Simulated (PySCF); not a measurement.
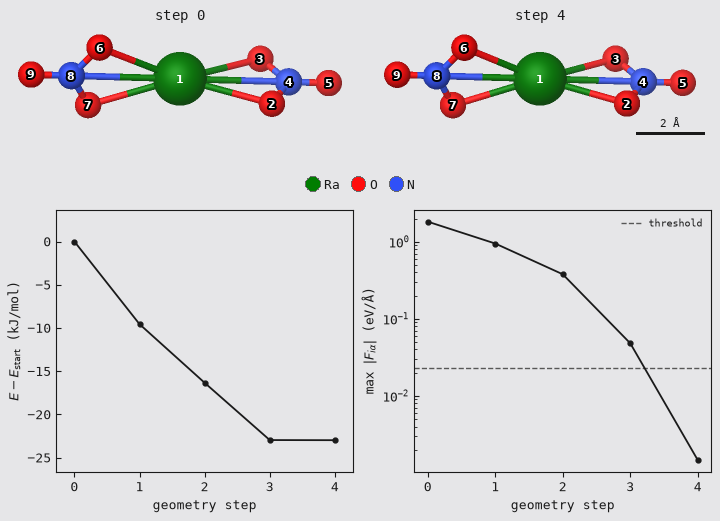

First and last geometry of a relaxation of RaN2O6, with the history of the run. A ball-and-stick model, seen at a tilt.

Method: RKS PBE0, Ra CRENBL with ECP78, O def2-SVP, N def2-SVP; non-relativistic Hamiltonian with scalar-relativistic core potentials; density fitting (PySCF 2.14.0).

Input file:
```
mol = gto.M(atom='''
Ra    -0.00000     0.00000    -0.00000
O      0.76370     0.76370     2.61580
O     -0.76370    -0.76370     2.61580
N     -0.00000     0.00000     3.29580
O     -0.00000     0.00000     4.51580
O      0.76370    -0.76370    -2.61580
O     -0.76370     0.76370    -2.61580
N      0.00000    -0.00000    -3.29580
O      0.00000    -0.00000    -4.51580''',
    basis={'Ra': 'CRENBL', 'O': 'def2-SVP', 'N': 'def2-SVP'},
    ecp={'Ra': 'CRENBL'},
    charge=0, spin=0)
mf = dft.RKS(mol, xc='PBE0')
mf.grids.atom_grid = (50, 194)  # f atoms: at least (60, 302), unpruned
mf = mf.density_fit()  # Ra AutoAux, O def2-universal-JKFIT, N def2-universal-JKFIT
mf.conv_tol = 1e-08; mf.max_cycle = 55
mf.kernel(dm0)
# quasi-Newton relaxation in Cartesian coordinates to a largest gradient under 0.00045 Eh/bohr, steps kept in the point group
```

Command:
```bash
OMP_NUM_THREADS=4 python run.py
```

What do the curves and the structures tell?

Answer. It converged. Over 4 geometry steps the energy falls by 23.0 kJ/mol. Largest force component: 1.8 eV/Å at the start, 0.0015 eV/Å at the end. The largest moves after the best rigid fit, 0.18 Å, are those of O5 and O9. By element the largest moves are O 0.18 Å, N 0.16 Å. Ra stays in place. Near-neighbour distances that change, for instance: Ra1–N4 3.296 → 3.137 Å, Ra1–O2 2.830 → 2.693 Å, N4–O5 1.220 → 1.196 Å, O2–N4 1.276 → 1.270 Å. Bond angles that change, for instance: O2–Ra1–O3 44.9° → 47.2°. Cost: 21 s on 4 threads of Arm Neoverse V2 (shared host), peak memory 1.1 GiB.

| step | E − E(0), kJ/mol | largest force component, eV/Å |
| --- | --- | --- |
| 0 | 0.00 | 1.8229 |
| 1 | -9.56 | 0.9482 |
| 2 | -16.34 | 0.3784 |
| 3 | -22.96 | 0.0481 |
| 4 | -22.98 | 0.0015 |
